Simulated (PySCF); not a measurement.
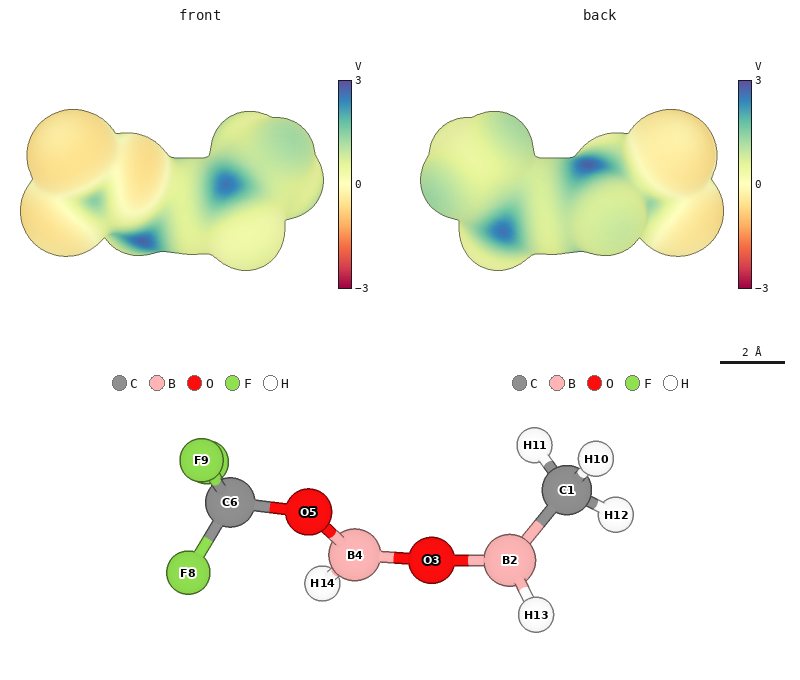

C₂H₅B₂F₃O₂ (SMILES CBOBOC(F)(F)F). The molecular electrostatic potential painted on the density surface at 0.004 e/bohr³, seen from the front and from behind; red is negative and blue positive. The bare structure is drawn below in the same view.

Geometry: GFN2-xTB.

Level of theory: CAM-B3LYP/def2-SVPD, SCF density, gas phase in PySCF.

```xyz
14

C     2.7766    0.4811    0.3033
B     1.7697   -0.7305    0.4899
O     0.5176   -0.6297    0.1061
B    -0.7191   -0.4509   -0.2100
O    -1.5633    0.0618    0.8047
C    -2.8356    0.2798    0.6195
F    -3.0997    1.1755   -0.3520
F    -3.5360   -0.8206    0.2838
F    -3.4011    0.7573    1.7283
H     3.1755    0.7939    1.2661
H     2.3158    1.3459   -0.1656
H     3.6339    0.1863   -0.2979
H     2.1265   -1.7539    0.9529
H    -1.1615   -0.6966   -1.2711
```

### Which sites attract a positive test charge, and which a negative one?

A positive charge is drawn to the negative regions and a negative charge to the positive ones. The most negative region (about −0.6 V) lies over O5, F7, F8 and F9, the most positive (about +2.6 V) over B2 and B4.

### How polar is the molecule by this calculation?

Its dipole moment is 2.87 D.

Run time: the TDDFT CAM-B3LYP/def2-SVPD run behind this (14 atoms in its input) took 2.1 min on one thread of Arm Neoverse N1, with a peak memory of 1 GiB. The host was shared, so the time is rough.
